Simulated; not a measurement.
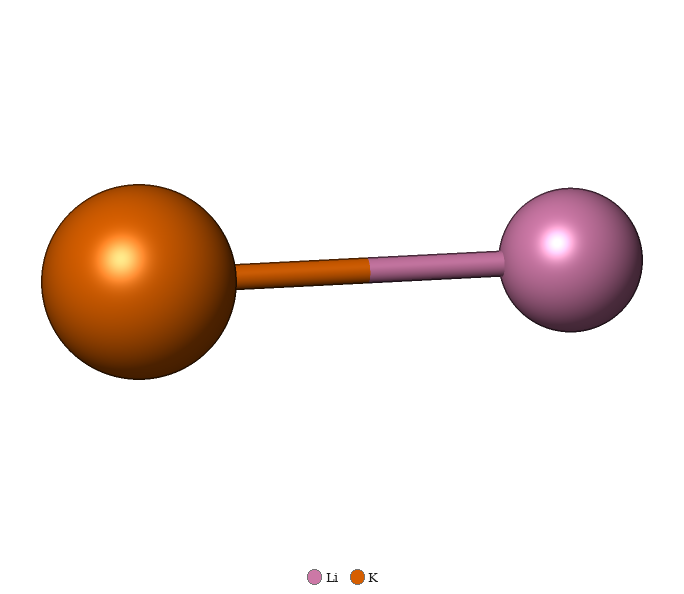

The structure as it stands in the input.

Input file:

```yaml
crystal:
  periodic: [false, false, false]
  atoms:
    - {symbol: Li, position_ang: [-0.000000, -0.000000, -0.063312]}
    - {symbol: K, position_ang: [0.000000, 0.000000, 3.333312]}
basis:
  gaussian: {orbitals: def2-SVP}
hamiltonian: {xc: {name: r2SCAN}}
md: {timestep: 1 fs, n_steps: 20, ensemble: nve, temperature: 300, initial_velocities: maxwell_boltzmann, seed: 438}
```

It was started with:

```sh
dft run in.yaml --threads 2 --pin off --events-out ev --progress --plain --max-ram 32768MiB --backend cpu
```

What the program printed (its end):

```
mean field -16525.14163991 eV, -607.2877541232 hartree, gradient 2.3e-5 eV, S^2 0.000000; 1 other end points of the search recorded, 0 dependent functions left out
the calculation of the forces begins
reference -16525.14165086 eV, -607.2877545258 hartree; 11, 11 occupied and 22, 22 virtual orbitals, 397 factors
md step    20: t =    20.00 fs  T =    35.2 K  F+E_penalty+E_count = -16525.14163991 eV  E_kin = 0.001519 eV  conserved = -16525.14012126 eV  (26 SCF iters)
Total energy: -16525.14165086 eV, -607.2877545258 hartree
Atom 0 at    -0.000000     0.000000     0.015495 Å, force    -0.000000     0.000000    -0.172894 eV/Å
Atom 1 at     0.000000    -0.000000     3.319324 Å, force    -0.000000    -0.000000     0.172894 eV/Å
Dipole moment:     0.000000    -0.000000     0.655314 e Å
```

Self-consistency was reached.

The run behind this (2 atoms in its input) took 22 s of wall time on 2 threads of AMD EPYC 7R13. The host was shared, so the time is rough. The program was a development build.
